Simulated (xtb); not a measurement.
## BP₂H₃: geometry relaxation (part 1 of 3)

BP₂H₃, SMILES B1PP1, computed with GFN2-xTB (xtb 6.7.1).

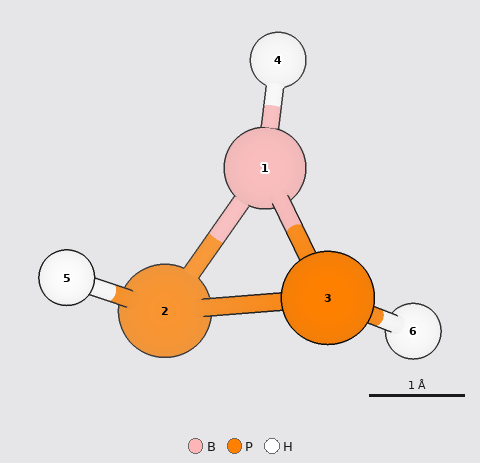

The structure as given in the input (ball-and-stick view, seen at a tilt; atoms are numbered from 1 in the order of the input). Bond lengths as drawn: B–H 1.19 Å, B–P 1.86 to 1.93 Å, H–P 1.48 Å and P–P 2.29 Å.

### Input (mol.xyz)
```
6

B     -0.66939    -0.35083    -0.31648
P      0.64640     0.93796    -0.59972
P      0.50388    -0.46104     1.21190
H     -1.63078    -0.83735    -0.81541
H      1.55671     0.02942    -1.34003
H     -0.39877     0.54921     1.80581
```

Run on 1 thread of Intel Xeon @ 2.70GHz, 189 GiB of memory available, shared host.

Launch command:
```bash
xtb mol.xyz --opt vtight --gfn 2 > run.log 2> xtb.err
```

### What the program printed
```
* xtb version 6.7.1
   ID    Z sym.   atoms
    1    5 B      1
    2   15 P      2, 3
    3    1 H      4-6

           -------------------------------------------------
          |                Calculation Setup                |
           -------------------------------------------------

          program call               : xtb mol.xyz --opt vtight --gfn 2
          coordinate file            : mol.xyz
          omp threads                :                     1

           -------------------------------------------------
          |                 G F N 2 - x T B                 |
           -------------------------------------------------

      * Hamiltonian:
        H0-scaling (s, p, d)           1.850000    2.230000    2.230000
        zeta-weighting                 0.500000
      * Dispersion:
        s8                             2.700000
        a1                             0.520000
        a2                             5.000000
        s9                             5.000000
      * Repulsion:
        kExp                           1.500000    1.000000
        rExp                           1.000000
      * Coulomb:
        alpha                          2.000000
        third order                    shell-resolved
        anisotropic                    true
        a3                             3.000000
        a5                             4.000000
        cn-shift                       1.200000
        cn-exp                         4.000000
        max-rad                        5.000000

          ...................................................
          :                      SETUP                      :
          :.................................................:
          :  # basis functions                  27          :
          :  # atomic orbitals                  25          :
          :  # shells                           11          :
          :  # electrons                        16          :
          :  max. iterations                   250          :
          :  Hamiltonian                  GFN2-xTB          :
          :  restarted?                      false          :
          :  GBSA solvation                  false          :
          :  PC potential                    false          :
          :  electronic temp.          300.0000000     K    :
          :  accuracy                    1.0000000          :
          :  -> integral cutoff          0.2500000E+02      :
          :  -> integral neglect         0.1000000E-07      :
          :  -> SCF convergence          0.1000000E-05 Eh   :
          :  -> wf. convergence          0.1000000E-03 e    :
          :  Broyden damping             0.4000000          :
          :  net charge                          0          :
          :  unpaired electrons                  0          :
          ...................................................

 iter      E             dE          RMSdq      gap      omega  full diag
   1     -7.4823123 -0.748231E+01  0.924E+00    2.97       0.0  T
   2     -7.5421737 -0.598615E-01  0.991E+00    0.47       1.0  T
   3     -7.7736541 -0.231480E+00  0.489E+00    2.40       1.0  T
   4     -7.7409994  0.326547E-01  0.315E+00    1.63       1.0  T
   5     -7.7826210 -0.416216E-01  0.584E-01    2.33       1.0  T
   6     -7.7828046 -0.183529E-03  0.203E-01    2.39       1.0  T
   7     -7.7828126 -0.805959E-05  0.107E-01    2.41       1.0  T
   8     -7.7828117  0.880690E-06  0.307E-02    2.41       1.3  T
   9     -7.7828139 -0.216079E-05  0.186E-02    2.40       2.2  T
  10     -7.7828146 -0.705006E-06  0.479E-03    2.40       8.5  T
  11     -7.7828147 -0.609950E-07  0.900E-04    2.40      45.4  T
  12     -7.7828147  0.636140E-10  0.433E-04    2.40      94.2  T

   *** convergence criteria satisfied after 12 iterations ***

         #    Occupation            Energy/Eh            Energy/eV
      -------------------------------------------------------------
         1        2.0000           -0.6682047             -18.1828
         2        2.0000           -0.6287570             -17.1094
         3        2.0000           -0.5125208             -13.9464
         4        2.0000           -0.4687947             -12.7566
         5        2.0000           -0.4513304             -12.2813
         6        2.0000           -0.4203367             -11.4379
         7        2.0000           -0.3907146             -10.6319
         8        2.0000           -0.3835063             -10.4357 (HOMO)
         9                         -0.2952607              -8.0345 (LUMO)
        10                         -0.2425624              -6.6005
        11                         -0.2004755              -5.4552
        12                         -0.1835125              -4.9936
        13                         -0.1016679              -2.7665
       ...                                ...                  ...
        25                          0.9682005              26.3461
      -------------------------------------------------------------
                  HL-Gap            0.0882456 Eh            2.4013 eV
             Fermi-level           -0.3393835 Eh           -9.2351 eV

 SCC (total)                   0 d,  0 h,  0 min,  0.005 sec
 SCC setup                      ...        0 min,  0.000 sec (  6.374%)
 Dispersion                     ...        0 min,  0.000 sec (  0.596%)
 classical contributions        ...        0 min,  0.000 sec (  2.818%)
 integral evaluation            ...        0 min,  0.001 sec ( 14.360%)
 iterations                     ...        0 min,  0.002 sec ( 49.423%)
 molecular gradient             ...        0 min,  0.001 sec ( 24.332%)
 printout                       ...        0 min,  0.000 sec (  1.902%)

         :::::::::::::::::::::::::::::::::::::::::::::::::::::
         ::                     SUMMARY                     ::
         :::::::::::::::::::::::::::::::::::::::::::::::::::::
         :: total energy              -7.744304360000 Eh    ::
         :: gradient norm              0.064957877797 Eh/a0 ::
         :: HOMO-LUMO gap              2.401285007550 eV    ::
         ::.................................................::
         :: SCC energy                -7.782814143389 Eh    ::
         :: -> isotropic ES            0.019887731818 Eh    ::
         :: -> anisotropic ES          0.001334005984 Eh    ::
         :: -> anisotropic XC          0.002833862452 Eh    ::
         :: -> dispersion             -0.003496859811 Eh    ::
         :: repulsion energy           0.038509783388 Eh    ::
         :: add. restraining           0.000000000000 Eh    ::
         :: total charge               0.000000000000 e     ::
         :::::::::::::::::::::::::::::::::::::::::::::::::::::

      -----------------------------------------------------------
     |                   =====================                   |
     |                        A N C O P T                        |
     |                   =====================                   |
     |               Approximate Normal Coordinate               |
     |                Rational Function Optimizer                |
      -----------------------------------------------------------
      -----------------------------------------------------------
     |                   =====================                   |
     |                        A N C O P T                        |
     |                   =====================                   |
     |               Approximate Normal Coordinate               |
     |                Rational Function Optimizer                |
      -----------------------------------------------------------

          ...................................................
          :                      SETUP                      :
          :.................................................:
          :   optimization level         verytight          :
          :   max. optcycles                   200          :
          :   ANC micro-cycles                  20          :
          :   degrees of freedom                12          :
          :.................................................:
          :   RF solver                   davidson          :
          :   write xtbopt.log                true          :
          :   linear?                        false          :
          :   energy convergence         0.1000000E-06 Eh   :
          :   grad. convergence          0.2000000E-03 Eh/α :
          :   maxmium RF displ.          1.0000000          :
          :   Hlow (freq-cutoff)         0.1000000E-01      :
          :   Hmax (freq-cutoff)         5.0000000          :
          :   S6 in model hess.         20.0000000          :
          ...................................................

generating ANC from exact Hessian ...
Using Lindh-Hessian (1995)
 Shifting diagonal of input Hessian by    9.5817970974008820E-003
 Lowest  eigenvalues of input Hessian
    0.000000    0.000000    0.000000    0.000000    0.000000    0.000000
    0.010000    0.011965    0.013296    0.017264    0.030610    0.077954
    0.107527    0.328995    0.458258    0.468336    0.537378    0.996868
 Highest eigenvalues
    0.107527    0.328995    0.458258    0.468336    0.537378    0.996868

........................................................................
.............................. CYCLE    1 ..............................
........................................................................

 iter      E             dE          RMSdq      gap      omega  full diag
   1     -7.7828147 -0.778281E+01  0.108E-04    2.40       0.0  T
   2     -7.7828147 -0.485123E-11  0.580E-05    2.40     704.0  T
   3     -7.7828147  0.787814E-12  0.241E-05    2.40    1696.5  T
     SCC iter.                  ...        0 min,  0.001 sec
     gradient                   ...        0 min,  0.001 sec
 * total energy  :    -7.7443044 Eh     change       -0.5096581E-09 Eh
   gradient norm :     0.0649568 Eh/α   predicted     0.0000000E+00 (-100.00%)
   displ. norm   :     0.3381549 α      lambda       -0.1491727E-01
   maximum displ.:     0.1944929 α      in ANC's #7, #5, #3, ...

........................................................................
.............................. CYCLE    2 ..............................
........................................................................

 iter      E             dE          RMSdq      gap      omega  full diag
   1     -7.8002312 -0.780023E+01  0.143E+00    2.43       0.0  T
   2     -7.8006614 -0.430159E-03  0.827E-01    2.45       1.0  T
   3     -7.8005213  0.140099E-03  0.379E-01    2.40       1.0  T
   4     -7.8006402 -0.118915E-03  0.148E-01    2.46       1.0  T
   5     -7.8007347 -0.945086E-04  0.739E-02    2.43       1.0  T
   6     -7.8007414 -0.665099E-05  0.226E-02    2.44       1.8  T
   7     -7.8007415 -0.104040E-06  0.644E-03    2.44       6.3  T
   8     -7.8007415 -0.921748E-08  0.289E-03    2.44      14.1  T
   9     -7.8007415 -0.739240E-08  0.591E-04    2.44      69.1  T
  10     -7.8007415 -0.625269E-10  0.125E-04    2.44     325.9  T
     SCC iter.                  ...        0 min,  0.001 sec
     gradient                   ...        0 min,  0.001 sec
 * total energy  :    -7.7498638 Eh     change       -0.5559408E-02 Eh
   gradient norm :     0.0325518 Eh/α   predicted    -0.8311521E-02 (  49.50%)
   displ. norm   :     0.3537690 α      lambda       -0.6463674E-02
   maximum displ.:     0.2790268 α      in ANC's #2, #1, #4, ...

........................................................................
.............................. CYCLE    3 ..............................
........................................................................

 iter      E             dE          RMSdq      gap      omega  full diag
   1     -7.8109204 -0.781092E+01  0.120E+00    2.52       0.0  T
   2     -7.8109594 -0.389930E-04  0.732E-01    2.50       1.0  T
   3     -7.8108413  0.118151E-03  0.177E-01    2.53       1.0  T
   4     -7.8109641 -0.122837E-03  0.105E-01    2.50       1.0  T
   5     -7.8109823 -0.182297E-04  0.497E-02    2.51       1.0  T
   6     -7.8109829 -0.589590E-06  0.110E-02    2.51       3.7  T
   7     -7.8109830 -0.578873E-07  0.434E-03    2.51       9.4  T
   8     -7.8109830 -0.475043E-08  0.110E-03    2.51      37.3  T
   9     -7.8109830 -0.104677E-08  0.166E-04    2.51     246.5  T
  10     -7.8109830 -0.279066E-11  0.710E-05    2.51     574.9  T
     SCC iter.                  ...        0 min,  0.001 sec
     gradient                   ...        0 min,  0.001 sec
 * total energy  :    -7.7525848 Eh     change       -0.2721019E-02 Eh
   gradient norm :     0.0124296 Eh/α   predicted    -0.3636308E-02 (  33.64%)
   displ. norm   :     0.2027710 α      lambda       -0.1486131E-02
   maximum displ.:     0.1074532 α      in ANC's #1, #4, #2, ...
```

The xtb run behind this (6 atoms in its input) took 0.09 s of wall time on one thread of Intel Xeon at 2.7 GHz. The machine was shared, so the time is rough.
